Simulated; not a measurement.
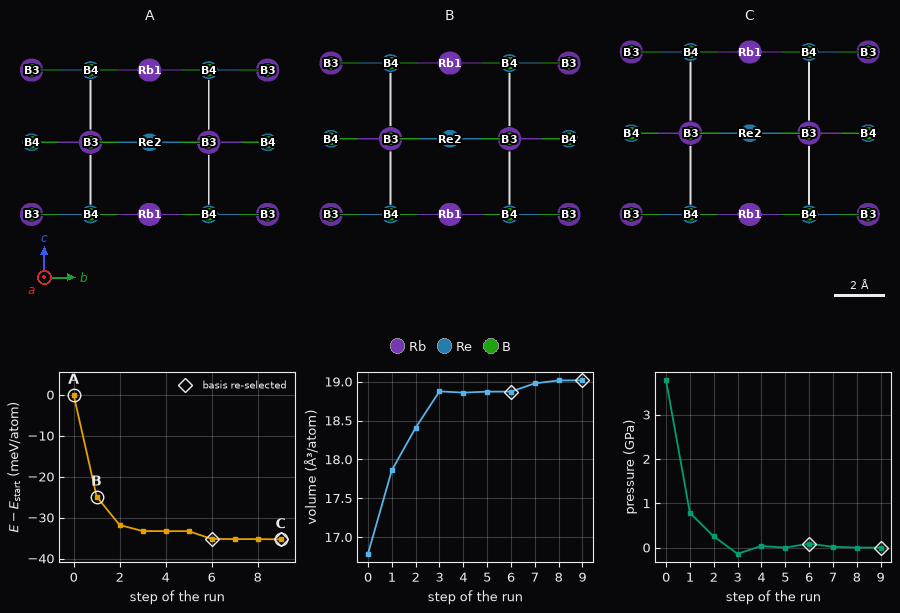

Frames of a relaxation of crystalline RbReB₂ (a generated structure, set up in I4/mmm), marked on the history of the run. Style: ball-and-stick. Shown: the conventional cell (2 times the calculation's cell), along the a axis. Lengths and directions refer to the drawn axes.

All numbers below come from DFT PBE, scalar-relativistic, plane waves, PAW. Settings: plane-wave cutoff 420 eV; k-point mesh 14 × 14 × 14; occupations gaussian; smearing width 0.1 eV; collinear spin; cell and atoms relaxed; force threshold 0.01 eV/Å; at most 80 steps.

### What happens along the run?

After 7 accepted moves (9 points after the start) the energy has fallen by 35.3 meV per atom. All forces vanish by symmetry, so only the cell relaxes. Pressure: 3.77 GPa at the start and 0.00 GPa at the end. At 2 points the geometry stayed and the basis and grid were re-selected for the new cell (energy shift of 1.9 meV per atom at most each time). The atoms keep their places relative to the cell (all moves are under 0.005 Å). The volume changes by +13.3 %, with a = b 4.790 → 4.805 Å (+0.3 %), c 5.853 → 6.590 Å (+12.6 %). Near-neighbour distances that change, for instance: Rb1–Re2 2.926 → 3.295 Å, Rb1–Re2 (another image) 3.387 → 3.397 Å, Rb1–B3 2.395 → 2.402 Å, Re2–B3 2.395 → 2.402 Å. The space group stays I4/mmm (No. 139). Energy changes below include the shifts from bases selected anew. From step 0 to 1: volume +6.4 %, energy −24.9 meV per atom. From step 1 to 9: volume +6.5 %, energy −10.4 meV per atom.

Cost: the PBE cell relaxation behind this (4 atoms in its input) needed 14 min of wall time on one thread of Arm Neoverse N1, with a peak memory of 0.8 GiB. The command was `dft run input.yaml --threads 1 --pin off --max-ram 2560MiB --backend cpu --events-out ev --progress --plain --runs-dir out`. The host was shared with other jobs. The program was a development build.
